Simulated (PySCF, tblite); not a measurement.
# C₄H₈O₂: Lewis adducts, NMR shifts, part 3 of 4

tblite 0.8.0 and PySCF 2.14.0. Atoms count from 0. Earlier steps stand in the parts before.

## 19. Single point (CH3−): wB97X-D3(BJ)/ma-def2-TZVP

Geometry: PBE0-D3(BJ)/ma-def2-SVP.

The job: settings as JSON, then the geometry in Å.

```
{"job": {"kind": "sp", "xc": "wB97X", "basis": "ma-def2-TZVP", "d3": "d3bj", "grid": 2}, "charge": -1, "multiplicity": 1}
C      0.132473    -0.101303     0.226832
H      0.872309    -0.010293    -0.598983
H     -0.683927    -0.781647    -0.101811
H     -0.300412     0.903247     0.428426
```

What it wrote:

```text
coarse grid: 2952 points
cycle   1  E = -39.7944406716  dE = -1.743e-01  |g| = 4.683e-01  |ddm| = 1.137e+00
cycle   2  E = -39.8057913310  dE = -1.135e-02  |g| = 5.088e-01  |ddm| = 9.159e-01
cycle   3  E = -39.8779751186  dE = -7.218e-02  |g| = 2.677e-02  |ddm| = 4.285e-01
cycle   4  E = -39.8784150054  dE = -4.399e-04  |g| = 1.374e-02  |ddm| = 4.974e-02
cycle   5  E = -39.8785554010  dE = -1.404e-04  |g| = 3.271e-03  |ddm| = 4.025e-02
cycle   6  E = -39.8785743041  dE = -1.890e-05  |g| = 9.069e-04  |ddm| = 2.251e-02
cycle   7  E = -39.8785768418  dE = -2.538e-06  |g| = 2.816e-04  |ddm| = 1.104e-02
final grid: 27328 points
cycle   8  E = -39.8753804572  dE = -7.557e-06  |g| = 1.367e-03  |ddm| = 9.857e-03
cycle   9  E = -39.8753808548  dE = -3.976e-07  |g| = 1.324e-03  |ddm| = 2.845e-03
cycle  10  E = -39.8753813312  dE = -4.764e-07  |g| = 1.814e-04  |ddm| = 1.194e-03
cycle  11  E = -39.8753814189  dE = -8.769e-08  |g| = 9.112e-05  |ddm| = 1.413e-03
cycle  12  E = -39.8753814508  dE = -3.188e-08  |g| = 2.732e-05  |ddm| = 1.200e-03
cycle  13  E = -39.8753814538  dE = -3.038e-09  |g| = 9.149e-06  |ddm| = 3.764e-04
converged SCF energy = -39.8753814538
```

It took 0.38 s on 1 thread of Arm Neoverse V2, shared host.

## 20. Single point (C₅H₁₁O₂−): wB97X-D3(BJ)/ma-def2-TZVP in dichloromethane

Geometry: PBE0-D3(BJ)/ma-def2-SVP.

The job: settings as JSON, then the geometry in Å.

```
{"job": {"kind": "sp", "xc": "wB97X", "basis": "ma-def2-TZVP", "d3": "d3bj", "grid": 2, "solvent": "dichloromethane"}, "charge": -1, "multiplicity": 1}
C     -0.843454    -1.048333     0.042991
C     -0.322269     0.384011    -0.096513
C     -1.117870     1.170215    -1.128784
O      1.017409     0.409565    -0.458444
C      1.972223     0.278715     0.741078
O      1.572468     0.888100     1.802213
H     -1.899304    -1.067669     0.367470
H     -0.246119    -1.590811     0.791629
H     -0.761453    -1.586882    -0.917596
H     -0.415955     0.879199     0.892781
H     -0.742750     2.204039    -1.181267
H     -1.006435     0.719043    -2.130668
H     -2.193092     1.196954    -0.878534
H      2.054849    -0.855481     0.839098
C      3.291903     0.767022     0.122725
H      4.111168     0.584968     0.837444
H      3.516491     0.253043    -0.828387
H      3.218080     1.851978    -0.059673
```

What it wrote:

```text
final grid: 137552 points
cycle   1  E = -347.9770383396  dE = -3.738e-03  |g| = 4.152e-02  |ddm| = 9.561e-01
cycle   2  E = -347.9773498934  dE = -3.116e-04  |g| = 3.999e-02  |ddm| = 2.911e-01
cycle   3  E = -347.9776310196  dE = -2.811e-04  |g| = 6.865e-03  |ddm| = 5.539e-02
cycle   4  E = -347.9776550328  dE = -2.401e-05  |g| = 3.889e-03  |ddm| = 6.174e-02
cycle   5  E = -347.9776604458  dE = -5.413e-06  |g| = 9.875e-04  |ddm| = 2.386e-02
cycle   6  E = -347.9776608042  dE = -3.583e-07  |g| = 4.715e-04  |ddm| = 3.789e-03
cycle   7  E = -347.9776608806  dE = -7.639e-08  |g| = 1.207e-04  |ddm| = 1.527e-03
cycle   8  E = -347.9776608935  dE = -1.297e-08  |g| = 3.320e-05  |ddm| = 1.180e-03
cycle   9  E = -347.9776608944  dE = -8.797e-10  |g| = 1.435e-05  |ddm| = 2.048e-04
converged SCF energy = -347.9776608944
```

Run time: 28 s. Hardware: 1 thread of Arm Neoverse V2, shared host; peak memory 1.7 GiB.

## 21. Single point (CH3−): wB97X-D3(BJ)/ma-def2-TZVP in dichloromethane

Geometry: PBE0-D3(BJ)/ma-def2-SVP.

The job: settings as JSON, then the geometry in Å.

```
{"job": {"kind": "sp", "xc": "wB97X", "basis": "ma-def2-TZVP", "d3": "d3bj", "grid": 2, "solvent": "dichloromethane"}, "charge": -1, "multiplicity": 1}
C      0.132473    -0.101303     0.226832
H      0.872309    -0.010293    -0.598983
H     -0.683927    -0.781647    -0.101811
H     -0.300412     0.903247     0.428426
```

What it wrote:

```text
final grid: 27328 points
cycle   1  E = -39.9758235783  dE = -4.278e-03  |g| = 4.648e-02  |ddm| = 3.141e-01
cycle   2  E = -39.9765086307  dE = -6.851e-04  |g| = 3.417e-02  |ddm| = 1.233e-01
cycle   3  E = -39.9768878694  dE = -3.792e-04  |g| = 7.286e-03  |ddm| = 3.562e-02
cycle   4  E = -39.9769640718  dE = -7.620e-05  |g| = 1.414e-03  |ddm| = 4.910e-02
cycle   5  E = -39.9769697057  dE = -5.634e-06  |g| = 5.692e-04  |ddm| = 8.139e-03
cycle   6  E = -39.9769706710  dE = -9.652e-07  |g| = 1.324e-04  |ddm| = 4.193e-03
cycle   7  E = -39.9769707165  dE = -4.557e-08  |g| = 4.849e-05  |ddm| = 9.123e-04
cycle   8  E = -39.9769707205  dE = -3.977e-09  |g| = 4.683e-06  |ddm| = 3.248e-04
converged SCF energy = -39.9769707205
```

Run time: 0.38 s. Hardware: 1 thread of Arm Neoverse V2, shared host.

## 22. Lewis adducts: wB97X-D3(BJ)/ma-def2-TZVP

This step combines the energies above: geometries from PBE0-D3(BJ)/ma-def2-SVP, zero-point and thermal terms from PBE0-D3(BJ)/ma-def2-SVP.

The job: settings as JSON, then the geometry in Å.

```
{"job": {"kind": "la", "atoms": [4], "partners": ["H-", "CH3-"], "geom": {"xc": "PBE0", "basis": "ma-def2-SVP", "d3": "d3bj", "grid": 1}, "hess": 1, "level": {"xc": "wB97X", "basis": "ma-def2-TZVP", "d3": "d3bj", "solvents": ["dichloromethane"]}}, "charge": 0, "multiplicity": 1}
C     -1.184837    -1.196418     0.080793
C     -0.268381     0.002904     0.169528
C     -0.402269     0.958943    -0.998876
O      1.079757    -0.513730     0.214655
C      2.000017     0.191050     0.858624
O      1.828499     1.236148     1.424229
H     -2.234204    -0.867434     0.068757
H     -1.042500    -1.866727     0.940404
H     -0.991235    -1.767118    -0.840110
H     -0.439731     0.549376     1.111022
H      0.281116     1.812338    -0.889622
H     -0.182826     0.445179    -1.947318
H     -1.429113     1.350731    -1.047599
H      2.974210    -0.337867     0.803170
```

Output (the driver's rows laid out field by field):

```text
Lewis adducts, wB97X-D3(BJ)/ma-def2-TZVP // PBE0-D3(BJ)/ma-def2-SVP

row 1
  formula                 C4H9O2
  charge                  -1
  multiplicity            1
  smiles                  CC(C)OC[O-]
  kept                    yes
  pieces                  1
  point_group             C1
  partner                 H-
  start_atom              4
  bound_to                4 C 1.14
  nearest                 4 C 1.14
  parent_bonds_kept       yes
  electronic              144.73
  enthalpy                130.86
  free_energy             101.11
  solution                dichloromethane 56.81
  partner_charge          -0.004

row 2
  formula                 C5H11O2
  charge                  -1
  multiplicity            1
  smiles                  CC(C)O[C@@H](C)[O-]
  kept                    yes
  pieces                  1
  point_group             C1
  partner                 CH3-
  start_atom              4
  bound_to                4 C 1.537
  nearest                 4 C 1.537
  parent_bonds_kept       yes
  electronic              211.2
  enthalpy                200.3
  free_energy             153.12
  solution                dichloromethane 145.13
  partner_charge          -0.1
```

Run time: 46 min. Hardware: 1 thread of Arm Neoverse V2, shared host.

Some single points behind these values are not shown above.

Energy given off on binding (kJ/mol, gas phase, 298 K for the thermal columns):

```tsv
partner	nearest atom	electronic	enthalpy	free energy
H-	C4, 1.14 Å	144.7	130.9	101.1
CH3-	C4, 1.54 Å	211.2	200.3	153.1
```

Enthalpies in a continuum (kJ/mol, same sign): dichloromethane: H- 56.8, CH3- 145.1.

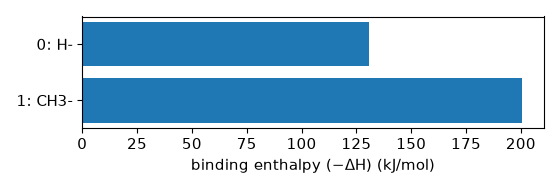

Energy given off on binding, as enthalpies.

## 23. NMR shifts: GIAO PBE0/pcSseg-1

Settings changed since step 22:

```diff
@@ -1,2 +1,2 @@
-{"job": {"kind": "la", "atoms": [4], "partners": ["H-", "CH3-"], "geom": {"xc": "PBE0", "basis": "ma-def2-SVP", "d3": "d3bj", "grid": 1}, "hess": 1, "level": {"xc": "wB97X", "basis": "ma-def2-TZVP", "d3": "d3bj", "solvents": ["dichloromethane"]}}, "charge": 0, "multiplicity": 1}
+{"job": {"kind": "nmr", "xc": "PBE0", "basis": "pcSseg-1", "pop": false}, "charge": 0, "multiplicity": 1}
 C     -1.184837    -1.196418     0.080793
```

With the program's defaults for keys left out, this is: GIAO PBE0/pcSseg-1 NMR shielding, non-relativistic, gas phase.

What it wrote:

```text
coarse grid: 11480 points
cycle   1  E = -307.1140277816  dE =  7.657e-01  |g| = 8.762e-01  |ddm| = 3.099e+00
cycle   2  E = -306.8078526807  dE =  3.062e-01  |g| = 1.554e+00  |ddm| = 1.445e+00
cycle   3  E = -307.2467131169  dE = -4.389e-01  |g| = 2.725e-01  |ddm| = 1.050e+00
cycle   4  E = -307.2599651879  dE = -1.325e-02  |g| = 8.126e-02  |ddm| = 2.073e-01
cycle   5  E = -307.2609900852  dE = -1.025e-03  |g| = 2.242e-02  |ddm| = 4.864e-02
cycle   6  E = -307.2610946209  dE = -1.045e-04  |g| = 4.464e-03  |ddm| = 1.514e-02
cycle   7  E = -307.2610986695  dE = -4.049e-06  |g| = 9.526e-04  |ddm| = 3.320e-03
final grid: 110224 points
cycle   8  E = -307.3181642551  dE = -1.994e-05  |g| = 1.305e-02  |ddm| = 2.319e-02
cycle   9  E = -307.3181277391  dE =  3.652e-05  |g| = 1.935e-02  |ddm| = 1.819e-02
cycle  10  E = -307.3181956461  dE = -6.791e-05  |g| = 2.055e-03  |ddm| = 1.093e-02
cycle  11  E = -307.3181964271  dE = -7.810e-07  |g| = 3.870e-04  |ddm| = 1.285e-03
cycle  12  E = -307.3181964492  dE = -2.210e-08  |g| = 1.676e-04  |ddm| = 3.297e-04
cycle  13  E = -307.3181964549  dE = -5.708e-09  |g| = 2.577e-05  |ddm| = 1.323e-04
cycle  14  E = -307.3181964550  dE = -1.382e-10  |g| = 8.083e-06  |ddm| = 2.642e-05
converged SCF energy = -307.3181964550

GIAO shielding tensors (ppm)
atom      isotropic    diamagn.    paramagn.     s11        s22        s33       span
  0 C      161.415     247.137     -85.722    144.824    154.826    184.596     39.772
  1 C      118.136     246.811    -128.675     79.330    118.293    156.785     77.454
  2 C      162.069     249.075     -87.006    143.842    157.093    185.271     41.429
  3 O       85.135     401.718    -316.583    -87.921    161.837    181.488    269.409
  4 C       20.073     246.770    -226.698    -83.726     68.867     75.078    158.804
  5 O     -111.196     402.253    -513.449   -398.891   -234.241    299.545    698.435
  6 H       30.253      29.466       0.787     26.236     28.072     36.450     10.213
  7 H       29.874      29.482       0.392     25.810     27.402     36.411     10.601
  8 H       29.926      29.840       0.086     26.814     28.082     34.881      8.067
  9 H       26.330      33.082      -6.752     23.682     26.634     28.675      4.993
 10 H       29.529      30.766      -1.236     24.865     28.664     35.059     10.194
 11 H       30.258      30.519      -0.261     27.151     28.299     35.324      8.173
 12 H       30.355      30.264       0.092     26.464     27.878     36.724     10.260
 13 H       23.425      26.352      -2.927     18.938     23.464     27.874      8.936
```

Run time: 9.6 s. Hardware: 1 thread of Arm Neoverse V2, shared host.

No reference compound was run at this level, so shieldings alone are listed. Atoms listed in one row are averaged.

```tsv
atoms	environment	σ (ppm)
C4	ester carbonyl carbon	20.1
C1	sp3 CH bonded to O	118.1
C0, C2	methyl carbon	161.7
H13	hydrogen on an ester carbonyl carbon	23.43
H9	hydrogen on an sp3 CH bonded to O	26.33
H6, H7, H8, H10, H11, H12	hydrogen on a methyl carbon	30.03
O5	ester carbonyl oxygen	-111.2
O3	ester alkoxy oxygen	85.1
```

## 24. NMR shifts (C₅H₁₁O₂−): GIAO PBE0/pcSseg-1

The job: settings as JSON, then the geometry in Å.

```
{"job": {"kind": "nmr", "xc": "PBE0", "basis": "pcSseg-1", "pop": false}, "charge": -1, "multiplicity": 1}
C     -0.843454    -1.048333     0.042991
C     -0.322269     0.384011    -0.096513
C     -1.117870     1.170215    -1.128784
O      1.017409     0.409565    -0.458444
C      1.972223     0.278715     0.741078
O      1.572468     0.888100     1.802213
H     -1.899304    -1.067669     0.367470
H     -0.246119    -1.590811     0.791629
H     -0.761453    -1.586882    -0.917596
H     -0.415955     0.879199     0.892781
H     -0.742750     2.204039    -1.181267
H     -1.006435     0.719043    -2.130668
H     -2.193092     1.196954    -0.878534
H      2.054849    -0.855481     0.839098
C      3.291903     0.767022     0.122725
H      4.111168     0.584968     0.837444
H      3.516491     0.253043    -0.828387
H      3.218080     1.851978    -0.059673
```

Level: GIAO PBE0/pcSseg-1 NMR shielding, non-relativistic, gas phase.

What it wrote:

```text
coarse grid: 14424 points
cycle   1  E = -346.8539544881  dE =  6.453e-01  |g| = 1.086e+00  |ddm| = 3.489e+00
cycle   2  E = -345.4802297996  dE =  1.374e+00  |g| = 2.551e+00  |ddm| = 9.327e+00
cycle   3  E = -347.0538235327  dE = -1.574e+00  |g| = 4.617e-01  |ddm| = 8.859e+00
cycle   4  E = -347.0948846028  dE = -4.106e-02  |g| = 2.115e-01  |ddm| = 7.075e-01
cycle   5  E = -347.1017123104  dE = -6.828e-03  |g| = 8.104e-02  |ddm| = 2.394e-01
cycle   6  E = -347.1029590178  dE = -1.247e-03  |g| = 1.756e-02  |ddm| = 8.271e-02
cycle   7  E = -347.1030207175  dE = -6.170e-05  |g| = 3.335e-03  |ddm| = 2.027e-02
cycle   8  E = -347.1030230696  dE = -2.352e-06  |g| = 1.144e-03  |ddm| = 4.702e-03
final grid: 137552 points
cycle   9  E = -347.1668296308  dE = -3.220e-05  |g| = 1.355e-02  |ddm| = 3.241e-02
cycle  10  E = -347.1667869278  dE =  4.270e-05  |g| = 2.047e-02  |ddm| = 2.527e-02
cycle  11  E = -347.1668648384  dE = -7.791e-05  |g| = 1.512e-03  |ddm| = 1.739e-02
cycle  12  E = -347.1668653212  dE = -4.828e-07  |g| = 2.243e-04  |ddm| = 1.954e-03
cycle  13  E = -347.1668653239  dE = -2.683e-09  |g| = 1.999e-04  |ddm| = 4.368e-04
cycle  14  E = -347.1668653311  dE = -7.188e-09  |g| = 2.555e-05  |ddm| = 2.048e-04
cycle  15  E = -347.1668653312  dE = -1.468e-10  |g| = 4.532e-06  |ddm| = 4.213e-05
converged SCF energy = -347.1668653312

GIAO shielding tensors (ppm)
atom      isotropic    diamagn.    paramagn.     s11        s22        s33       span
  0 C      162.196     249.973     -87.777    140.358    161.533    184.697     44.340
  1 C      130.008     241.262    -111.254     97.699    129.949    162.376     64.677
  2 C      155.303     248.088     -92.785    135.108    146.162    184.639     49.531
  3 O      166.909     403.541    -236.631     98.642    134.695    267.391    168.749
  4 C       79.727     232.115    -152.389     32.399     81.623    125.158     92.760
  5 O      168.107     402.430    -234.323     45.448    168.723    290.151    244.703
  6 H       31.162      31.680      -0.518     27.487     28.463     37.535     10.048
  7 H       29.375      31.680      -2.305     24.383     29.104     34.639     10.256
  8 H       31.255      31.744      -0.489     28.600     29.136     36.027      7.427
  9 H       26.389      31.468      -5.079     23.497     26.362     29.308      5.811
 10 H       30.338      30.700      -0.362     26.651     28.313     36.050      9.400
 11 H       30.496      31.010      -0.514     27.896     28.754     34.839      6.943
 12 H       30.710      30.705       0.005     26.961     28.357     36.813      9.852
 13 H       24.444      29.957      -5.513     20.437     23.775     29.120      8.683
 14 C      150.217     250.724    -100.507    132.062    134.959    183.628     51.566
 15 H       30.717      29.292       1.425     27.787     28.684     35.681      7.894
 16 H       30.385      31.465      -1.080     26.584     29.464     35.108      8.524
 17 H       30.738      30.697       0.041     28.264     30.356     33.595      5.331
```

Wall time 19 s (1 thread of Arm Neoverse V2, shared host); peak memory 1.2 GiB.

No reference compound was run at this level, so shieldings alone are listed. Atoms listed in one row are averaged.

```tsv
atoms	environment	σ (ppm)
C4	carbon bonded to C, 2 O, H	79.7
C1	carbon bonded to 2 C, O, H	130.0
C14	carbon bonded to C, 3 H	150.2
C2	carbon bonded to C, 3 H	155.3
C0	carbon bonded to C, 3 H	162.2
H13	hydrogen on a carbon bonded to C, 2 O	24.44
H9	hydrogen on a carbon bonded to 2 C, O	26.39
H10, H11, H12	hydrogen on a carbon bonded to C	30.51
H6, H7, H8	hydrogen on a carbon bonded to C	30.60
H15, H16, H17	hydrogen on a carbon bonded to C	30.61
O3	oxygen bonded to 2 C	166.9
O5	oxygen bonded to C	168.1
```

## 25. Spectra of the species

The job: settings as JSON, then the geometry in Å.

```
{"job": {"kind": "la", "atoms": [4], "partners": ["H-", "CH3-"], "geom": {"xc": "PBE0", "basis": "ma-def2-SVP", "d3": "d3bj", "grid": 1}, "hess": 1, "level": {"xc": "wB97X", "basis": "ma-def2-TZVP", "d3": "d3bj", "solvents": ["dichloromethane"]}, "spectra": true}, "charge": 0, "multiplicity": 1}
C     -1.184837    -1.196418     0.080793
C     -0.268381     0.002904     0.169528
C     -0.402269     0.958943    -0.998876
O      1.079757    -0.513730     0.214655
C      2.000017     0.191050     0.858624
O      1.828499     1.236148     1.424229
H     -2.234204    -0.867434     0.068757
H     -1.042500    -1.866727     0.940404
H     -0.991235    -1.767118    -0.840110
H     -0.439731     0.549376     1.111022
H      0.281116     1.812338    -0.889622
H     -0.182826     0.445179    -1.947318
H     -1.429113     1.350731    -1.047599
H      2.974210    -0.337867     0.803170
```

What it wrote:

```text
nmr CC(C)OC=O +0: GIAO PBE0/pcSseg-1 NMR shielding, non-relativistic, gas phase
nmr CC(C)OC[O-] -1: GIAO PBE0/pcSseg-1 NMR shielding, non-relativistic, gas phase
nmr CC(C)O[C@@H](C)[O-] -1: GIAO PBE0/pcSseg-1 NMR shielding, non-relativistic, gas phase
```

It took 40 s on 1 thread of Arm Neoverse V2, shared host; peak memory 1.2 GiB.

This step only lists the spectra that were run on the species above.

## 26. Single point (C₄H₈O₂): HF/def2-SVP

Geometry: PBE0-D3(BJ)/ma-def2-SVP.

Settings changed since step 25:

```diff
@@ -1,2 +1,2 @@
-{"job": {"kind": "la", "atoms": [4], "partners": ["H-", "CH3-"], "geom": {"xc": "PBE0", "basis": "ma-def2-SVP", "d3": "d3bj", "grid": 1}, "hess": 1, "level": {"xc": "wB97X", "basis": "ma-def2-TZVP", "d3": "d3bj", "solvents": ["dichloromethane"]}, "spectra": true}, "charge": 0, "multiplicity": 1}
+{"job": {"kind": "sp", "xc": "HF", "basis": "def2-SVP", "grid": 2}, "charge": 0, "multiplicity": 1}
 C     -1.184837    -1.196418     0.080793
```

What it wrote:

```text
final grid: 110224 points
cycle   1  E = -305.4726341805  dE =  1.145e+00  |g| = 8.312e-01  |ddm| = 3.511e+00
cycle   2  E = -305.5793851524  dE = -1.068e-01  |g| = 5.504e-01  |ddm| = 9.999e-01
cycle   3  E = -305.6346795218  dE = -5.529e-02  |g| = 8.269e-02  |ddm| = 4.424e-01
cycle   4  E = -305.6366665181  dE = -1.987e-03  |g| = 3.754e-02  |ddm| = 1.088e-01
cycle   5  E = -305.6370109292  dE = -3.444e-04  |g| = 8.480e-03  |ddm| = 3.765e-02
cycle   6  E = -305.6370563934  dE = -4.546e-05  |g| = 4.594e-03  |ddm| = 1.588e-02
cycle   7  E = -305.6370716878  dE = -1.529e-05  |g| = 1.464e-03  |ddm| = 1.130e-02
cycle   8  E = -305.6370731555  dE = -1.468e-06  |g| = 3.754e-04  |ddm| = 3.748e-03
cycle   9  E = -305.6370732270  dE = -7.144e-08  |g| = 9.858e-05  |ddm| = 8.594e-04
cycle  10  E = -305.6370732310  dE = -4.060e-09  |g| = 2.296e-05  |ddm| = 1.937e-04
converged SCF energy = -305.6370732310
```

Wall time 1.1 s (1 thread of Arm Neoverse V2, shared host).

## 27. Single point (H−): HF/aug-cc-pVQZ

Geometry: atom.

The job: settings as JSON, then the geometry in Å.

```
{"job": {"kind": "sp", "xc": "HF", "basis": "aug-cc-pVQZ", "grid": 2}, "charge": -1, "multiplicity": 1}
H      0.000000     0.000000     0.000000
```

What it wrote:

```text
final grid: 5376 points
cycle   1  E = -0.4524859239  dE = -1.297e-01  |g| = 1.859e-01  |ddm| = 8.684e-01
cycle   2  E = -0.4881469497  dE = -3.566e-02  |g| = 3.524e-02  |ddm| = 6.310e-01
cycle   3  E = -0.4899492417  dE = -1.802e-03  |g| = 1.228e-02  |ddm| = 1.518e-01
cycle   4  E = -0.4901455011  dE = -1.963e-04  |g| = 1.497e-03  |ddm| = 8.207e-02
cycle   5  E = -0.4901499822  dE = -4.481e-06  |g| = 1.572e-04  |ddm| = 1.737e-02
cycle   6  E = -0.4901500308  dE = -4.864e-08  |g| = 5.077e-06  |ddm| = 2.166e-03
cycle   7  E = -0.4901500309  dE = -5.624e-11  |g| = 5.047e-08  |ddm| = 7.536e-05
converged SCF energy = -0.4901500309
```

It took 0.03 s on 1 thread of Arm Neoverse V2, shared host.

## 28. Single point (C₄H₈O₂): HF/def2-SVP in tetrahydrofuran

Geometry: PBE0-D3(BJ)/ma-def2-SVP.

The job: settings as JSON, then the geometry in Å.

```
{"job": {"kind": "sp", "xc": "HF", "basis": "def2-SVP", "grid": 2, "solvent": "tetrahydrofuran"}, "charge": 0, "multiplicity": 1}
C     -1.184837    -1.196418     0.080793
C     -0.268381     0.002904     0.169528
C     -0.402269     0.958943    -0.998876
O      1.079757    -0.513730     0.214655
C      2.000017     0.191050     0.858624
O      1.828499     1.236148     1.424229
H     -2.234204    -0.867434     0.068757
H     -1.042500    -1.866727     0.940404
H     -0.991235    -1.767118    -0.840110
H     -0.439731     0.549376     1.111022
H      0.281116     1.812338    -0.889622
H     -0.182826     0.445179    -1.947318
H     -1.429113     1.350731    -1.047599
H      2.974210    -0.337867     0.803170
```

What it wrote:

```text
final grid: 110224 points
cycle   1  E = -305.6446698519  dE = -5.613e-04  |g| = 1.816e-02  |ddm| = 7.989e-02
cycle   2  E = -305.6447474168  dE = -7.756e-05  |g| = 9.632e-03  |ddm| = 2.521e-02
cycle   3  E = -305.6447725133  dE = -2.510e-05  |g| = 3.757e-03  |ddm| = 9.254e-03
cycle   4  E = -305.6447797070  dE = -7.194e-06  |g| = 8.752e-04  |ddm| = 8.317e-03
cycle   5  E = -305.6447801469  dE = -4.400e-07  |g| = 4.719e-04  |ddm| = 1.498e-03
cycle   6  E = -305.6447802896  dE = -1.427e-07  |g| = 1.165e-04  |ddm| = 1.082e-03
cycle   7  E = -305.6447803000  dE = -1.036e-08  |g| = 2.803e-05  |ddm| = 3.126e-04
cycle   8  E = -305.6447803004  dE = -4.538e-10  |g| = 6.348e-06  |ddm| = 6.549e-05
converged SCF energy = -305.6447803004
```

Run time: 1.6 s. Hardware: 1 thread of Arm Neoverse V2, shared host.

## 29. Single point (H−): HF/aug-cc-pVQZ in tetrahydrofuran

Geometry: atom.

The job: settings as JSON, then the geometry in Å.

```
{"job": {"kind": "sp", "xc": "HF", "basis": "aug-cc-pVQZ", "grid": 2, "solvent": "tetrahydrofuran"}, "charge": -1, "multiplicity": 1}
H      0.000000     0.000000     0.000000
```

What it wrote:

```text
final grid: 5376 points
cycle   1  E = -0.5989050081  dE = -1.901e-02  |g| = 4.630e-02  |ddm| = 4.279e-01
cycle   2  E = -0.6015307993  dE = -2.626e-03  |g| = 1.823e-02  |ddm| = 1.714e-01
cycle   3  E = -0.6020195694  dE = -4.888e-04  |g| = 5.266e-04  |ddm| = 1.136e-01
cycle   4  E = -0.6020196967  dE = -1.272e-07  |g| = 1.106e-04  |ddm| = 1.745e-03
cycle   5  E = -0.6020197227  dE = -2.605e-08  |g| = 4.698e-06  |ddm| = 9.273e-04
cycle   6  E = -0.6020197227  dE = -1.985e-11  |g| = 6.211e-07  |ddm| = 3.898e-05
converged SCF energy = -0.6020197227
```

Wall time 0.03 s (1 thread of Arm Neoverse V2, shared host).

(Continued in part 4 of 4.)
